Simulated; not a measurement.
# Simulated STM of Cu(100)-c(2x2)-Si surface alloy

What would an STM show on Cu(100)-c(2x2)-Si surface alloy at several biases?

Method: plane-wave DFT, PBE, built-in PAW, in the first sound run; inputs show where later runs differ.

### 1. Starting point

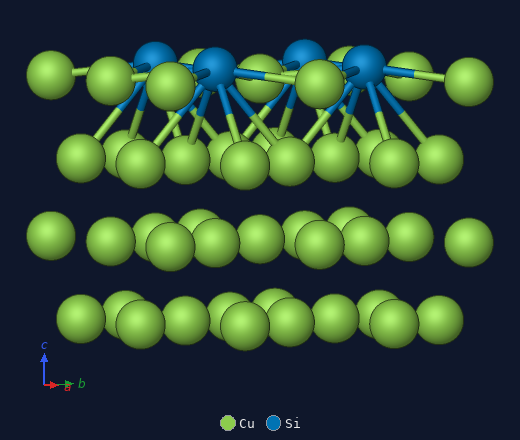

The cell as given, from the side, with the c axis up (copper green, silicon blue). 2×2×1 cells are drawn. Some periodic images of atoms are drawn too.

The cell holds 8 atoms: 7 Cu and 1 Si. Its edges and angles: a = 3.610 Å, b = 3.610 Å, c = 22.715 Å, α = 90.0°, β = 90.0°, γ = 90.0°. Vacuum lies along c.

### 2. Relaxing the slab

The structure is relaxed first, because levels and dipoles at a surface follow the positions of the outer atoms.

File input.yaml:

```yaml
crystal:
  lattice:
    - [3.61, 0.0, 0.0]
    - [0.0, 3.61, 0.0]
    - [0.0, 0.0, 22.715]
  atoms:
    - { symbol: Cu, position: [0.0, 0.5, 0.3742020691] }
    - { symbol: Cu, position: [0.5, 0.0, 0.3742020691] }
    - { symbol: Cu, position: [0.0, 0.0, 0.4536649791] }
    - { symbol: Cu, position: [0.5, 0.5, 0.4536649791] }
    - { symbol: Cu, position: [0.0, 0.5, 0.5331278891] }
    - { symbol: Cu, position: [0.5, 0.0, 0.5331278891] }
    - { symbol: Cu, position: [0.0, 0.0, 0.612590799] }
    - { symbol: Si, position: [0.5, 0.5, 0.6257979309] }
kpoints:
  mp_grid: { grid: [8, 8, 1] }
hamiltonian:
  xc: pbe
scf:
  occupations: { method: fermi_dirac, width: 0.1 }
  convergence: { dr2_threshold: 1.0e-08 }
efield:
  axis: 3
  dipole_correction: true
  ramp_position: 0.97
  ramp_width: 0.06
relax:
  f_tol: 0.015
  max_steps: 90
  constraints: [{ sites: [0, 1, 2, 3] }]
output:
  write_potential: true
  write_density: true
  volumetric_format: npy
```

Command:

```sh
$ dft run input.yaml --threads 4 --pin off --max-ram 6144MiB --backend cpu --events-out ev --progress --plain --runs-dir out
```

Numbers of over 12 decimals in the logs are rounded to 6 here.

Output:

```text
Engine: dft, x86_64-unknown-linux-gnu
Pseudopotentials: kind: paw
Pseudopotential: Cu, paw, valence charge 19, recommended cutoff 420 eV (normal), Cu.paw
Pseudopotential: Si, paw, valence charge 4, recommended cutoff 420 eV (normal), Si.paw
Functional definition: PBE
  parameter kappa = 0.804
  parameter beta = 0.066725
  exchange = pbe_x(kappa = kappa, mu = beta*pi^2/3)
  correlation = pbe_c(beta = beta)
Crystal: 8 atoms, lattice volume = 296.024 Å³
Basis set: ecut = 420 eV, 5755 PW (Γ), exchange–correlation on 50×50×320 points (8 copies of the dense FFT grid, shifted against one another)
Bands: 83, of which v1, the nominal top of the filled ones, is band 69 counted from 1 (68 counted from 0)
Symmetry: 8 space group operations
Space group: P4mm (ITA 99), of the structure as read, at distance tolerance 6.7e-5 Å
k-points: 15 of 64
Non-local potential: Cu, projectors of the file, l = 0: 3, l = 1: 2, l = 2: 3, l = 3: 1
Non-local potential: Si, projectors of the file, l = 0: 2, l = 1: 2, l = 2: 2
PAW form: soft (Blöchl's): semilocal exchange-correlation on the pseudo side does not see the compensation charge
PAW one-centre angular grid: Cu, 590 points (default); XC on 64 Gauss nodes
PAW one-centre angular grid: Si, 110 points (default); XC on 64 Gauss nodes
Initial density: superposition of atomic densities (neutral atoms: chi_scale 0, normalization atom), corrected by the library's trained network
Initial wavefunctions: pseudopotential atomic-orbital guess
Functional: x = pbe(κ = 0.804, μ = 0.219515), c = pbe(β = 0.066725)
SCF iter   1: F=—  HF=-47009.762567 eV  |F-HF|=—  |Δ(HF+E_count)|=         —  Δρ=2.29e-3  dr2=3.61e-2  ethr=1.77e-3  p=-0.013 e·Å  D=-8.04e-3 V/Å  ΔV_dip=0.18 eV  dr2_dipole=7.51e-3  V_vac-E_F(+/−)=4.64/4.46 eV  ⟨swp⟩=9.0  Hψ=5742  notcnv=0  defer=22
efield: sawtooth ramp at fractional position 0.9700 (set: `efield.ramp_position`, or a place that a band, a saddle search or an elastic batch's reference lends), width 0.0600; the density the first Hamiltonian is built on has a dipole p = -0.013 e·Å; the dipole correction subtracts the counter field D = -8.04e-3 V/Å, which shifts the + side's vacuum level by +0.18 eV against the − side's; the planar-averaged density in the ramp window peaks in size at 3.8e-5 e/Å³
preconditioner: auto → LDOS  [metal: Δε(μ)=0.044 eV  Ē_g=7.731 eV  σ=0.100 eV  W_gap=0.11  n_scr=60 (ndim 8)  ℏωp=19.4 eV  f_vac=0.612  D(μ)=2.77/eV (n_scr^D=8)  β→1.0]
SCF iter   2: F=—  HF=-47009.790047 eV  |F-HF|=—  |Δ(HF+E_count)|=   2.75e-2  Δρ=5.76e-3  dr2=6.65e-2  ethr=2.63e-5  p=-0.014 e·Å  D=-8.31e-3 V/Å  ΔV_dip=0.19 eV  dr2_dipole=7.24e-4  V_vac-E_F(+/−)=4.76/4.57 eV  ⟨swp⟩=2.9  Hψ=2885  notcnv=0  defer=68
SCF iter   3: F=—  HF=-47009.780210 eV  |F-HF|=—  |Δ(HF+E_count)|=   9.84e-3  Δρ=3.56e-3  dr2=2.20e-2  ethr=2.63e-5  p=-0.015 e·Å  D=-9.22e-3 V/Å  ΔV_dip=0.21 eV  dr2_dipole=2.79e-5  V_vac-E_F(+/−)=4.75/4.54 eV  ⟨swp⟩=2.0  Hψ=2331  notcnv=0  defer=68
SCF iter   4: F=—  HF=-47009.775071 eV  |F-HF|=—  |Δ(HF+E_count)|=   5.14e-3  Δρ=4.77e-4  dr2=4.97e-4  ethr=1.61e-5  p=-0.017 e·Å  D=-1.01e-2 V/Å  ΔV_dip=0.23 eV  dr2_dipole=3.15e-6  V_vac-E_F(+/−)=4.74/4.51 eV  ⟨swp⟩=2.1  Hψ=1818  notcnv=0  defer=68
SCF iter   5: F=—  HF=-47009.775005 eV  |F-HF|=—  |Δ(HF+E_count)|=   6.63e-5  Δρ=3.75e-4  dr2=2.66e-4  ethr=3.63e-7  p=-0.016 e·Å  D=-9.97e-3 V/Å  ΔV_dip=0.23 eV  dr2_dipole=3.07e-6  V_vac-E_F(+/−)=4.74/4.51 eV  ⟨swp⟩=2.7  Hψ=2469  notcnv=0  defer=65
SCF iter   6: F=—  HF=-47009.774969 eV  |F-HF|=—  |Δ(HF+E_count)|=   3.53e-5  Δρ=1.03e-4  dr2=3.03e-5  ethr=1.94e-7  p=-0.016 e·Å  D=-1.00e-2 V/Å  ΔV_dip=0.23 eV  dr2_dipole=1.59e-7  V_vac-E_F(+/−)=4.74/4.51 eV  ⟨swp⟩=2.0  Hψ=1707  notcnv=0  defer=65
SCF iter   7: F=—  HF=-47009.774994 eV  |F-HF|=—  |Δ(HF+E_count)|=   2.51e-5  Δρ=9.34e-5  dr2=1.70e-5  ethr=2.21e-8  p=-0.016 e·Å  D=-1.01e-2 V/Å  ΔV_dip=0.23 eV  dr2_dipole=1.27e-8  V_vac-E_F(+/−)=4.74/4.51 eV  ⟨swp⟩=2.0  Hψ=1733  notcnv=0  defer=65
SCF iter   8: F=—  HF=-47009.774971 eV  |F-HF|=—  |Δ(HF+E_count)|=   2.33e-5  Δρ=3.36e-5  dr2=2.98e-6  ethr=1.24e-8  p=-0.017 e·Å  D=-1.01e-2 V/Å  ΔV_dip=0.23 eV  dr2_dipole=1.35e-8  V_vac-E_F(+/−)=4.74/4.51 eV  ⟨swp⟩=2.0  Hψ=1657  notcnv=0  defer=65
SCF iter   9: F=—  HF=-47009.774662 eV  |F-HF|=—  |Δ(HF+E_count)|=   3.09e-4  Δρ=7.99e-6  dr2=2.13e-7  ethr=2.18e-9  p=-0.017 e·Å  D=-1.02e-2 V/Å  ΔV_dip=0.23 eV  dr2_dipole=1.61e-8  V_vac-E_F(+/−)=4.74/4.51 eV  ⟨swp⟩=2.1  Hψ=1827  notcnv=0  defer=65
SCF iter  10: F=—  HF=-47009.774663 eV  |F-HF|=—  |Δ(HF+E_count)|=   3.75e-7  Δρ=3.87e-6  dr2=2.60e-8  ethr=1.56e-10  p=-0.017 e·Å  D=-1.02e-2 V/Å  ΔV_dip=0.23 eV  dr2_dipole=1.02e-10  V_vac-E_F(+/−)=4.74/4.51 eV  ⟨swp⟩=2.0  Hψ=1792  notcnv=0  defer=64
SCF iter  11: F=-47009.774663 eV  HF=-47009.774663 eV  |F-HF|=6.55e-8  |Δ(HF+E_count)|=   1.68e-7  Δρ=1.37e-6  dr2=5.20e-9  ethr=7.30e-12  p=-0.017 e·Å  D=-1.02e-2 V/Å  ΔV_dip=0.23 eV  dr2_dipole=7.97e-11  V_vac-E_F(+/−)=4.74/4.51 eV  ⟨swp⟩=9.6  Hψ=8500  notcnv=0
SCF 1 converged in 11 iterations: F = -47009.774663 eV  dr2 = 5.20e-9
  greatest PAW one-centre occupation: 1.000 electrons in one spin orbital (limit 2), on the Cu atom at site 1 (counted from 0), in its partial waves of l = 0
relax step   1: F+E_penalty+E_count = -47009.77466279 eV  Δ(F+E_penalty+E_count) = +0.000e0 eV  max|allowed force component| = 9.632e-1 eV/Å  Δτ_max = 0.0000 Å  (11 SCF iters, accepted)
Initial density: handed on by an earlier stage of this run
Initial wavefunctions: those handed on with the density
iter 1 solved again at ethr=1.90e-5 eV; its pass at ethr=3.10e-3 eV (dr2=2.61e-2 eV) is discarded
SCF iter   1: F=—  HF=-47009.926867 eV  |F-HF|=—  |Δ(HF+E_count)|=         —  Δρ=2.75e-3  dr2=2.71e-2  ethr=1.90e-5  p=-0.017 e·Å  D=-1.02e-2 V/Å  ΔV_dip=0.23 eV  dr2_dipole=1.36e-6  V_vac-E_F(+/−)=4.75/4.52 eV  ⟨swp⟩=2.2  Hψ=4877  notcnv=0  defer=68
efield: sawtooth ramp at fractional position 0.9700 (set: `efield.ramp_position`, or a place that a band, a saddle search or an elastic batch's reference lends), width 0.0600; the density the first Hamiltonian is built on has a dipole p = -0.017 e·Å; the dipole correction subtracts the counter field D = -1.02e-2 V/Å, which shifts the + side's vacuum level by +0.23 eV against the − side's; the planar-averaged density in the ramp window peaks in size at 3.1e-5 e/Å³
preconditioner: auto → LDOS  [metal: Δε(μ)=0.039 eV  Ē_g=7.801 eV  σ=0.100 eV  W_gap=0.10  n_scr=60 (ndim 8)  ℏωp=19.4 eV  f_vac=0.616  D(μ)=2.58/eV (n_scr^D=8)  β→1.0]
[...]
SCF iter  11: F=-47009.993999 eV  HF=-47009.993999 eV  |F-HF|=8.38e-8  |Δ(HF+E_count)|=   1.17e-7  Δρ=1.79e-6  dr2=5.69e-9  ethr=7.30e-12  p=-0.012 e·Å  D=-7.53e-3 V/Å  ΔV_dip=0.17 eV  dr2_dipole=2.15e-11  V_vac-E_F(+/−)=4.70/4.53 eV  ⟨swp⟩=8.1  Hψ=9039  notcnv=0
SCF 3 converged in 11 iterations: F = -47009.993999 eV  dr2 = 5.69e-9
relax step   3: F+E_penalty+E_count = -47009.99399929 eV  Δ(F+E_penalty+E_count) = -7.456e-2 eV  max|allowed force component| = 1.665e-1 eV/Å  Δτ_max = 0.1953 Å  (11 SCF iters, accepted)
[...]
relax step   4: F+E_penalty+E_count = -47009.99642778 eV  Δ(F+E_penalty+E_count) = -2.428e-3 eV  max|allowed force component| = 5.913e-2 eV/Å  Δτ_max = 0.0623 Å  (10 SCF iters, accepted)
SCF iter   1: F=—  HF=-47009.999903 eV  |F-HF|=—  |Δ(HF+E_count)|=         —  Δρ=1.70e-3  dr2=5.47e-3  ethr=2.29e-5  p=-0.014 e·Å  D=-8.45e-3 V/Å  ΔV_dip=0.19 eV  dr2_dipole=3.20e-4  V_vac-E_F(+/−)=4.70/4.51 eV  ⟨swp⟩=3.3  Hψ=3373  notcnv=0  defer=72
efield: sawtooth ramp at fractional position 0.9700 (set: `efield.ramp_position`, or a place that a band, a saddle search or an elastic batch's reference lends), width 0.0600; the density the first Hamiltonian is built on has a dipole p = -0.014 e·Å; the dipole correction subtracts the counter field D = -8.45e-3 V/Å, which shifts the + side's vacuum level by +0.19 eV against the − side's; the planar-averaged density in the ramp window peaks in size at 2.3e-5 e/Å³
preconditioner: auto → LDOS  [metal: Δε(μ)=0.043 eV  Ē_g=7.882 eV  σ=0.100 eV  W_gap=0.11  n_scr=60 (ndim 8)  ℏωp=19.4 eV  f_vac=0.618  D(μ)=2.31/eV (n_scr^D=8)  β→1.0]
SCF iter   2: F=—  HF=-47009.998780 eV  |F-HF|=—  |Δ(HF+E_count)|=   1.12e-3  Δρ=1.44e-3  dr2=4.08e-3  ethr=3.99e-6  p=-0.014 e·Å  D=-8.57e-3 V/Å  ΔV_dip=0.19 eV  dr2_dipole=3.22e-5  V_vac-E_F(+/−)=4.72/4.52 eV  ⟨swp⟩=2.0  Hψ=2527  notcnv=0  defer=72
SCF iter   3: F=—  HF=-47009.998418 eV  |F-HF|=—  |Δ(HF+E_count)|=   3.61e-4  Δρ=1.16e-3  dr2=2.41e-3  ethr=2.98e-6  p=-0.013 e·Å  D=-7.96e-3 V/Å  ΔV_dip=0.18 eV  dr2_dipole=4.04e-5  V_vac-E_F(+/−)=4.69/4.51 eV  ⟨swp⟩=2.1  Hψ=2254  notcnv=0  defer=72
SCF iter   4: F=—  HF=-47009.997995 eV  |F-HF|=—  |Δ(HF+E_count)|=   4.24e-4  Δρ=3.90e-4  dr2=2.73e-4  ethr=1.76e-6  p=-0.013 e·Å  D=-8.03e-3 V/Å  ΔV_dip=0.18 eV  dr2_dipole=5.07e-8  V_vac-E_F(+/−)=4.70/4.52 eV  ⟨swp⟩=2.0  Hψ=1608  notcnv=0  defer=72
SCF iter   5: F=—  HF=-47009.997940 eV  |F-HF|=—  |Δ(HF+E_count)|=   5.48e-5  Δρ=1.64e-4  dr2=4.62e-5  ethr=1.99e-7  p=-0.013 e·Å  D=-8.16e-3 V/Å  ΔV_dip=0.19 eV  dr2_dipole=2.56e-7  V_vac-E_F(+/−)=4.70/4.52 eV  ⟨swp⟩=2.1  Hψ=2031  notcnv=0  defer=72
SCF iter   6: F=—  HF=-47009.997959 eV  |F-HF|=—  |Δ(HF+E_count)|=   1.93e-5  Δρ=2.99e-5  dr2=1.69e-6  ethr=3.37e-8  p=-0.013 e·Å  D=-8.18e-3 V/Å  ΔV_dip=0.19 eV  dr2_dipole=9.23e-8  V_vac-E_F(+/−)=4.70/4.52 eV  ⟨swp⟩=2.0  Hψ=1700  notcnv=0  defer=72
SCF iter   7: F=—  HF=-47009.997659 eV  |F-HF|=—  |Δ(HF+E_count)|=   3.01e-4  Δρ=3.13e-5  dr2=1.98e-6  ethr=1.23e-9  p=-0.013 e·Å  D=-8.22e-3 V/Å  ΔV_dip=0.19 eV  dr2_dipole=7.08e-8  V_vac-E_F(+/−)=4.70/4.52 eV  ⟨swp⟩=3.0  Hψ=2580  notcnv=0  defer=72
SCF iter   8: F=—  HF=-47009.997659 eV  |F-HF|=—  |Δ(HF+E_count)|=   1.30e-7  Δρ=1.66e-5  dr2=5.35e-7  ethr=1.23e-9  p=-0.013 e·Å  D=-8.23e-3 V/Å  ΔV_dip=0.19 eV  dr2_dipole=1.19e-8  V_vac-E_F(+/−)=4.70/4.52 eV  ⟨swp⟩=2.0  Hψ=1695  notcnv=0  defer=72
SCF iter   9: F=—  HF=-47009.997658 eV  |F-HF|=—  |Δ(HF+E_count)|=   1.49e-7  Δρ=2.19e-6  dr2=1.06e-8  ethr=3.91e-10  p=-0.013 e·Å  D=-8.24e-3 V/Å  ΔV_dip=0.19 eV  dr2_dipole=3.73e-12  V_vac-E_F(+/−)=4.70/4.52 eV  ⟨swp⟩=2.1  Hψ=1940  notcnv=0  defer=72
SCF iter  10: F=-47009.997659 eV  HF=-47009.997659 eV  |F-HF|=5.47e-8  |Δ(HF+E_count)|=   4.09e-8  Δρ=1.24e-6  dr2=2.79e-9  ethr=7.30e-12  p=-0.013 e·Å  D=-8.24e-3 V/Å  ΔV_dip=0.19 eV  dr2_dipole=1.37e-11  V_vac-E_F(+/−)=4.70/4.52 eV  ⟨swp⟩=9.3  Hψ=8273  notcnv=0
SCF 5 converged in 10 iterations: F = -47009.997659 eV  dr2 = 2.79e-9
relax step   5: F+E_penalty+E_count = -47009.99765859 eV  Δ(F+E_penalty+E_count) = -1.231e-3 eV  max|allowed force component| = 3.562e-3 eV/Å  Δτ_max = 0.0281 Å  (10 SCF iters, accepted)
NSCF: frozen V_eff on 15 k-points
the search or the solves at the SCF's close seem to have found levels that the self-consistency loop had missed (the run counts 1). By its estimate they hold under 1e-12 electrons; where the run keeps them, the occupations were computed again with them
WARN: The input density's exchange-correlation potential varies sharply where the density is thin. Do not read a vacuum level from v_tot or v_xc, or from such a field of the output density. On a cell that repeats whose density bears no net charge and no dipole along the vacuum's axis use v_es (v_loc + v_h of the components); under efield.dipole_correction with no amplitude use v_es + v_field, which holds any external [...]
SCF converged after 10 iterations
Free energy (F): -47009.997659 eV
Harris-Foulkes:  -47009.997659 eV  (|F-HF|=5.47e-8)
Internal energy: -47009.919167 eV  (E = F + TS)
E sigma→0 (E₀):  -47009.958413 eV
Entropy (-TS):   -0.078492 eV (-9.811 meV/atom)
Fermi energy:    2.170632 eV
Dipole field:    D = -0.008231 V/Å  (p = -0.013465 e·Å, saw-weighted, corrected)
Work function:   Φ+ = 4.7038 eV   Φ− = 4.5168 eV
Levels:          The Fermi level and band energies are counted from a zero that moves with the ramp; work functions are not
--- Per-component energies (eV) ---
  E_band       = -4468.106247
  E_kinetic    = 2135.627624
  E_local      = -273323.230324  (includes V_loc(G=0)·N_el)
  E_nonlocal   = 2763.559643
  E_hartree    = 133993.597007
  E_xc         = -677.427280
  E_vxc        = -849.298383  (∫ρ·V_xc dr)
  E_paw        = -12161.318934  (= ΣΔE_a)
  E_vpaw       = -3181.472727  (= ΣTr[D̂ρ^β])
  E_aug_tail   = 0.002016  (compensation charges beyond the density's cutoff)
  E_efield     = 0.000055  (sawtooth field / dipole correction)
  E_vefield    = -0.473953  (∫n·V_field dr)
  E_ewald      = 100259.271025
  E_smearing   = -0.078492  (= −TS)
  E_closure    = -0.000000  (closes the sum)
  Σ components = -47009.997659   (vs F -47009.997659, Δ=0.00e0)
--- Forces (eV/Å), atoms counted from 1 ---
  atom   1  Cu     0.00000000    -0.00000000     0.12057256
  atom   2  Cu     0.00000000     0.00000000     0.12057256
  atom   3  Cu    -0.00000000     0.00000000    -0.14535553
  atom   4  Cu    -0.00000000    -0.00000000    -0.09166036
  atom   5  Cu     0.00000000     0.00000000    -0.00038071
  atom   6  Cu    -0.00000000     0.00000000    -0.00038071
  atom   7  Cu     0.00000000     0.00000000     0.00020985
  atom   8  Si    -0.00000000     0.00000000    -0.00356155
  max |Σ_I F_I| component: 1.61e-5 eV/Å
--- Band table (eV; the first three rows and the last of 15) ---
  k-point 0: bands = [... 65 lower, 0.7331, 1.1200, 2.5916, 2.6614, 2.6614, 5.5083, 5.5083, 5.8338, ... 10 higher]
  k-point 1: bands = [... 65 lower, 0.9005, 0.9845, 1.7766, 2.9602, 2.9819, 4.2620, 5.8363, 6.2309, ... 10 higher]
  k-point 2: bands = [... 65 lower, 0.7249, 0.7657, 1.6234, 2.4721, 3.7678, 3.8149, 4.5949, 6.7016, ... 10 higher]
  k-point 14: bands = [... 65 lower, 0.6407, 0.7401, 1.5846, 1.7906, 1.7906, 2.1405, 2.1420, 4.0511, ... 10 higher]
--- Relaxed structure (5 steps of the walk, 5 accepted, 0 SCFs on fresh bases) ---
  F+E_penalty+E_count = -47009.99765859 eV   max|allowed force component| = 3.562e-3 eV/Å
  atoms:
    - { symbol: Cu, position: [0.0, 0.5, 0.374202] }
    - { symbol: Cu, position: [0.5, 0.0, 0.374202] }
    - { symbol: Cu, position: [0.0, 0.0, 0.4536649791] }
    - { symbol: Cu, position: [0.5, 0.5, 0.4536649791] }
    - { symbol: Cu, position: [2.4590438079345585e-18, 0.5, 0.535139] }
    - { symbol: Cu, position: [0.5, 0, 0.535139] }
    - { symbol: Cu, position: [5.32097255761695e-18, 0.0, 0.616943] }
    - { symbol: Si, position: [0.5, 0.5, 0.612075] }
```

Run time: 34 s. Hardware: 4 threads of Intel Xeon Platinum 8488C (Sapphire Rapids), shared host; peak memory 0.94 GiB; 2.1 min of CPU time.

The steps of the relaxation:

| step | energy less that of the first step (eV) | largest force component (eV/Å) |
| --- | --- | --- |
| 1 | 0.0000 | 0.9632 |
| 2 | -0.1448 | 0.6539 |
| 3 | -0.2193 | 0.1665 |
| 4 | -0.2218 | 0.0591 |
| 5 | -0.2230 | 0.0036 |

Forces are held to the 8 operations that the run works with; a distortion that breaks them can't arise in this run.

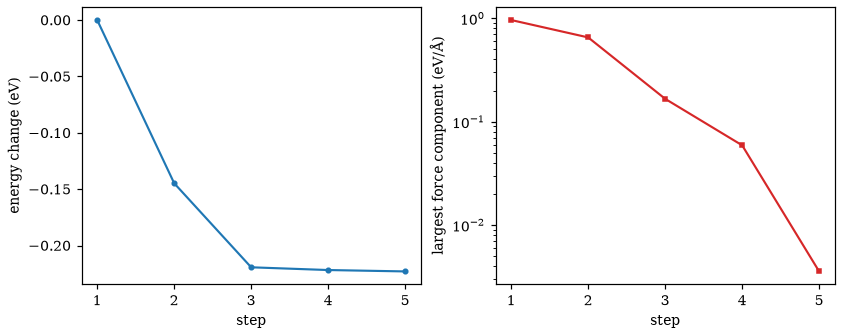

Energy and largest force along the relaxation.

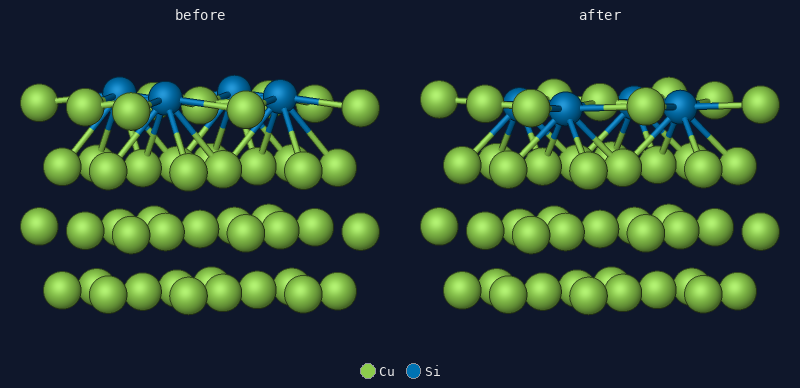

The structure before and after the relaxation, drawn at the same scale.

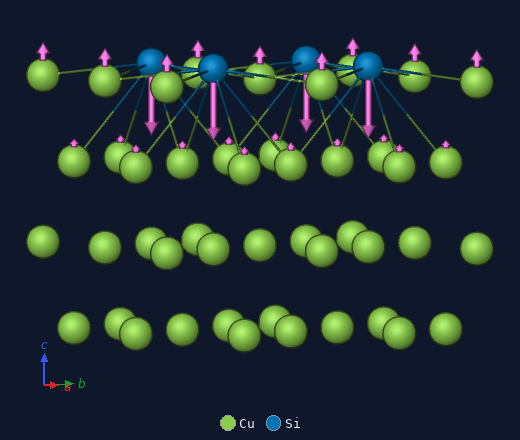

Displacements in the relaxation, exaggerated; the longest in the cell stands for 0.31 Å. 2×2×1 cells are drawn. Some periodic images of atoms are drawn too.

The atoms that moved most (Å):

| atom | dx | dy | dz | length |
| --- | --- | --- | --- | --- |
| Si8 | 0.000 | 0.000 | -0.312 | 0.312 |
| Cu7 | 0.000 | 0.000 | 0.099 | 0.099 |
| Cu5 | 0.000 | 0.000 | 0.046 | 0.046 |
| Cu6 | 0.000 | 0.000 | 0.046 | 0.046 |

This step gave:

```
energy at zero smearing        : -47009.9584 eV
work function, upper face      : 4.704 eV
work function, lower face      : 4.517 eV
dipole along the normal        : -0.01347 e·Å
step between the vacuum levels : 0.1870 eV
```

The relaxation took 5 steps and lowered the energy by 0.22 eV; the largest force on the free atoms ends at 0.0036 eV/Å.

The work function of the upper face is 4.70 eV.

(Part 1 of 3 ends here.)

[Logs are printed without paths, hosts, clocks, repeated set-up lines and the standing remarks that a program may print on its own settings, such as how far it seeks lower states.]

[Hosts, paths, dates, database ids (printed as entryN), source tags and the programs' standing remarks are cut or masked in the printed files.]
